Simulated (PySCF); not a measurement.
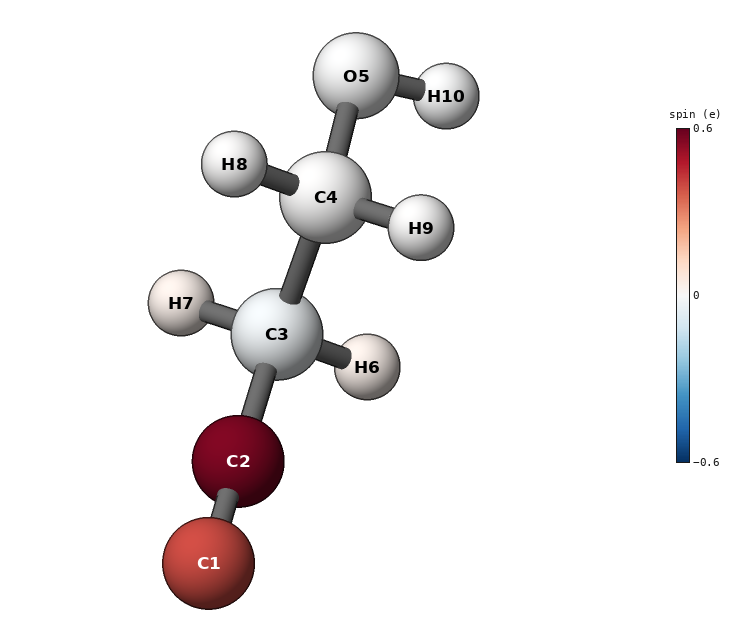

Atoms are coloured by their Mulliken spin populations. The species is neutral and a spin doublet. The geometry was computed by an optimisation with PBE0-D3(BJ)/def2-SVP. No frequency run is at hand to confirm it as a minimum. Properties computed with UKS B3LYP, IGLO-III on C O, pcH-1 on H, non-relativistic (PySCF 2.14.0).

List the Mulliken spin populations.

| atom | value (e) |
| --- | --- |
| C1 | 0.39 |
| C2 | 0.56 |
| C3 | −0.03 |
| C4 | 0.00 |
| O5 | 0.00 |
| H6 | 0.04 |
| H7 | 0.04 |
| H8 | 0.00 |
| H9 | 0.00 |
| H10 | 0.00 |

Mulliken values depend strongly on the basis set.

Timing: the PySCF run behind this (10 atoms in its input) took 32 s of wall time on one thread (processor not recorded).
